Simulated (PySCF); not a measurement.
Geometry relaxation, with input and output: C₃H₇ClSi

- system: C₃H₇ClSi, SMILES C=C[SiH2]CCl
- method: PBE0-D3(BJ)/def2-SVP geometry optimisation, gas phase (PySCF 2.14.0)

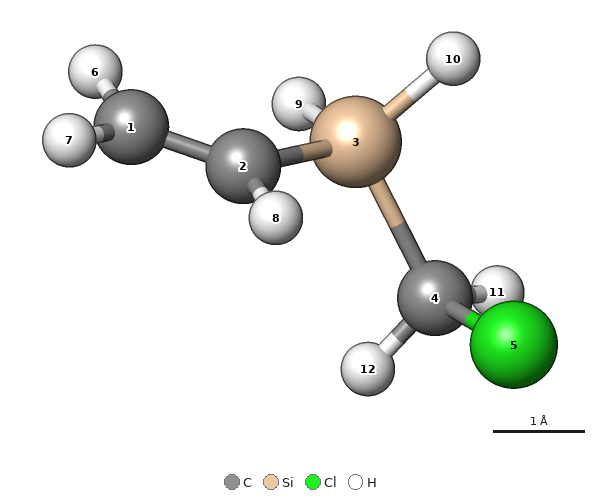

*The starting structure (ball-and-stick view, seen at a tilt; atoms are numbered from 1 in the order of the input).*

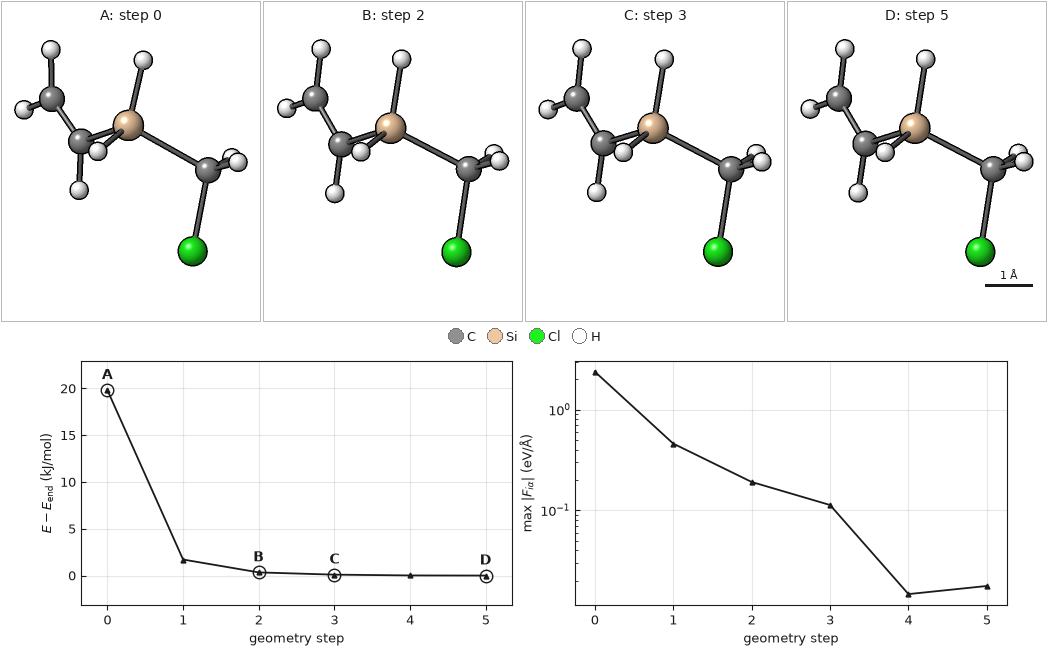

*Frames of the relaxation (ball-and-stick view, seen at a tilt) above the curves, on which the letters mark them (steps are counted from 0).*

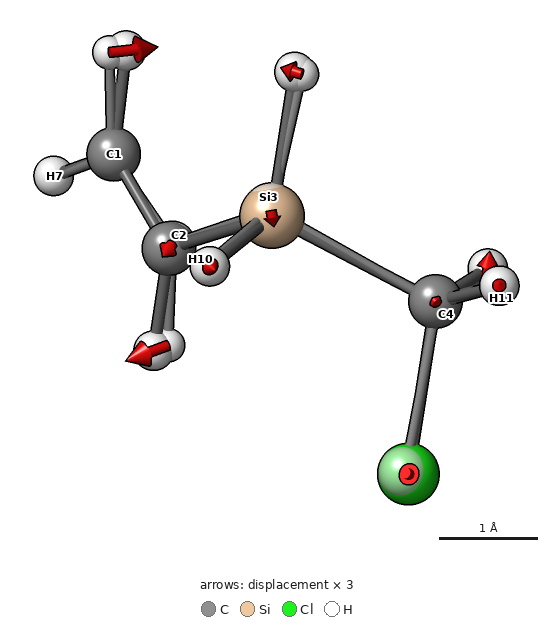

*Start (faint) and end (solid) with the displacements as red arrows, magnified 3 times (ball-and-stick view, seen at a tilt). The two geometries are laid on each other by the best rigid fit.*

The largest move after the best rigid fit is that of H6, 0.18 Å. By element the largest moves are H 0.18 Å, Cl 0.09 Å, C 0.07 Å, Si 0.06 Å. Among the contacts that change: Si3–H9 1.434 → 1.498 Å, Si3–C4 1.960 → 1.897 Å, C4–H11 1.047 → 1.100 Å, C1–C2 1.304 → 1.338 Å. Among the angles that change: C2–Si3–H9 112.6° → 109.4°, H9–Si3–H10 112.2° → 109.4°, C4–Si3–H9 106.9° → 109.1°. The energy falls by 19.8 kJ/mol in 5 geometry steps. Largest force component: 2.4 eV/Å at the start, 0.018 eV/Å at the end. (Atoms are counted from 1 in the order of the input.)

The input and output of the run follow.

**Input file**
```
{"job": {"xc": "PBE0", "basis": "def2-SVP", "d3": "d3bj", "grid": 1, "shake": 0.01, "kind": "geom"}, "charge": 0, "multiplicity": 1}
C     -2.238690    -0.277930     0.373290
C     -1.010520     0.067690     0.642990
Si     0.259730     0.586320    -0.635570
C      1.921040    -0.381720    -0.255980
Cl     2.495370     0.086730     1.345730
H     -2.641430    -0.237010    -0.642810
H     -2.956000    -0.545830     1.131840
H     -0.669190     0.050130     1.676000
H     -0.129370     0.238120    -1.971180
H      0.588350     2.013530    -0.506740
H      2.673620    -0.168010    -0.952280
H      1.746770    -1.460310    -0.214320
```

The first line tells a small driver script what to run in PySCF; the rest is the geometry in Å.

Command:
```bash
OMP_NUM_THREADS=1 python <driver script> task.json out
```

**What the program printed**
```
step   0  E = -867.45616859  max force = 0.046360
step   1  E = -867.46306480  max force = 0.008941
step   2  E = -867.46358893  max force = 0.003715
step   3  E = -867.46368032  max force = 0.002194
step   4  E = -867.46371241  max force = 0.000285
step   5  E = -867.46371735  max force = 0.000344
optimisation converged
```

**Trajectory as extended XYZ (Å, eV, eV/Å), 6 frames, from step=0 to step=5**
```
12
Properties=species:S:1:pos:R:3:forces:R:3 step=0 energy=-23604.68466
C    -2.2387   -0.2779    0.3733   -1.7599  -0.1278  -0.9078
C    -1.0105    0.0677    0.6430    2.0747   0.5477  -0.0166
Si    0.2597    0.5863   -0.6356    1.1365  -0.7362   1.4853
C     1.9210   -0.3817   -0.2560   -2.3839   0.0442   0.8714
Cl    2.4954    0.0867    1.3457    0.2543   0.2458   0.6277
H    -2.6414   -0.2370   -0.6428   -0.0105  -0.1269  -0.1378
H    -2.9560   -0.5458    1.1318   -0.3792  -0.2595   0.5274
H    -0.6692    0.0501    1.6760    0.1266  -0.0016   0.3479
H    -0.1294    0.2381   -1.9712   -0.5106  -0.1995  -1.1504
H     0.5884    2.0135   -0.5067    0.0550   0.4467  -0.0629
H     2.6736   -0.1680   -0.9523    1.4541   0.3756  -1.3840
H     1.7468   -1.4603   -0.2143   -0.0570  -0.2085  -0.2001
12
Properties=species:S:1:pos:R:3:forces:R:3 step=1 energy=-23604.87231
C     0.7692    0.3154    2.2085    0.2492   0.0438   0.2255
C     2.0241    0.6758    2.5121   -0.1171  -0.0316   0.1150
Si    3.3860    1.0364    1.2928   -0.1991  -0.0614  -0.1740
C     4.8967   -0.0343    1.7159    0.4598   0.3184  -0.1398
Cl    5.5025    0.3785    3.3737   -0.1761  -0.0875  -0.3719
H     0.4282    0.2263    1.1769   -0.0716  -0.0324  -0.1973
H     0.0310    0.0873    2.9880    0.0205   0.0413  -0.0605
H     2.3021    0.7450    3.5724   -0.0363  -0.0118   0.0315
H     2.9051    0.7112   -0.0991    0.1111  -0.0131   0.1541
H     3.7944    2.4735    1.3231    0.0593  -0.0320   0.0442
H     5.7239    0.1568    0.9959   -0.2584  -0.0977   0.3304
H     4.6713   -1.1087    1.6964   -0.0414  -0.0361   0.0427
12
Properties=species:S:1:pos:R:3:forces:R:3 step=2 energy=-23604.88658
C     0.7942    0.3160    2.2003   -0.0393   0.0006   0.1123
C     2.0317    0.6752    2.5589    0.0706  -0.0089  -0.1229
Si    3.3684    1.0300    1.3074    0.0005   0.0161   0.0222
C     4.8899   -0.0266    1.6988    0.1911   0.0580  -0.0374
Cl    5.4983    0.3911    3.3382   -0.0429  -0.0113  -0.0520
H     0.4990    0.2245    1.1483   -0.0056  -0.0006   0.0219
H     0.0179    0.0993    2.9424   -0.0323  -0.0145  -0.0118
H     2.2916    0.7459    3.6242   -0.0745   0.0077  -0.0393
H     2.8816    0.6901   -0.0693   -0.0177  -0.0104   0.0414
H     3.7904    2.4625    1.3311    0.0240   0.0045   0.0113
H     5.7083    0.1571    0.9834   -0.0492  -0.0353   0.0624
H     4.6630   -1.1021    1.6929   -0.0246  -0.0060  -0.0080
12
Properties=species:S:1:pos:R:3:forces:R:3 step=3 energy=-23604.88906
C     0.7792    0.3122    2.2115   -0.0103   0.0072  -0.1128
C     2.0256    0.6715    2.5370    0.0557  -0.0037   0.0410
Si    3.3773    1.0308    1.3001   -0.0313  -0.0066  -0.0052
C     4.9024   -0.0220    1.6945   -0.0216  -0.0398   0.0306
Cl    5.4821    0.3853    3.3409    0.0192   0.0160   0.0642
H     0.4614    0.2097    1.1661   -0.0033  -0.0002   0.0424
H     0.0154    0.1068    2.9698    0.0021  -0.0086   0.0055
H     2.2825    0.7495    3.6012    0.0089   0.0239   0.0147
H     2.9026    0.6928   -0.0775   -0.0316  -0.0053  -0.0272
H     3.8044    2.4619    1.3363   -0.0105   0.0027   0.0146
H     5.7287    0.1622    0.9953    0.0314   0.0103  -0.0481
H     4.6728   -1.0975    1.6812   -0.0087   0.0042  -0.0197
12
Properties=species:S:1:pos:R:3:forces:R:3 step=4 energy=-23604.88994
C     0.7839    0.3125    2.2071   -0.0097  -0.0047   0.0104
C     2.0281    0.6726    2.5420    0.0143  -0.0055  -0.0089
Si    3.3752    1.0298    1.3020    0.0063   0.0007  -0.0076
C     4.9031   -0.0225    1.6953   -0.0067  -0.0007   0.0069
Cl    5.4864    0.3851    3.3428   -0.0019   0.0011   0.0031
H     0.4678    0.2090    1.1626    0.0147  -0.0003  -0.0020
H     0.0178    0.1038    2.9624   -0.0045   0.0014   0.0022
H     2.2822    0.7551    3.6068   -0.0083   0.0068   0.0019
H     2.8915    0.6911   -0.0740   -0.0100  -0.0034  -0.0008
H     3.7985    2.4621    1.3375    0.0005   0.0004   0.0056
H     5.7275    0.1622    0.9919    0.0083   0.0039  -0.0057
H     4.6725   -1.0977    1.6803   -0.0030   0.0005  -0.0052
12
Properties=species:S:1:pos:R:3:forces:R:3 step=5 energy=-23604.89007
C     0.7867    0.3101    2.2078    0.0110  -0.0025  -0.0011
C     2.0293    0.6733    2.5456   -0.0019  -0.0042   0.0107
Si    3.3736    1.0298    1.3031    0.0126   0.0031  -0.0010
C     4.9028   -0.0217    1.6940   -0.0010   0.0046  -0.0041
Cl    5.4863    0.3842    3.3423   -0.0045  -0.0026  -0.0107
H     0.4818    0.2029    1.1606   -0.0177  -0.0064  -0.0047
H     0.0153    0.1031    2.9584    0.0051   0.0019  -0.0024
H     2.2805    0.7614    3.6107   -0.0056   0.0068  -0.0008
H     2.8844    0.6900   -0.0713   -0.0020  -0.0010   0.0062
H     3.7953    2.4627    1.3386    0.0021  -0.0012   0.0005
H     5.7268    0.1642    0.9897    0.0003   0.0014   0.0079
H     4.6716   -1.0968    1.6771    0.0015   0.0000  -0.0005
```

**Summary**

- outcome: converged
- total energy: −867.463717 hartree
- dipole moment: 1.58 D
- point group: C1
- hardware: 1 CPU thread, shared host
- wall time: 26 s
- peak memory: 0.46 GiB

Hardware used: one thread of Arm Neoverse V2. The machine was shared with other jobs.
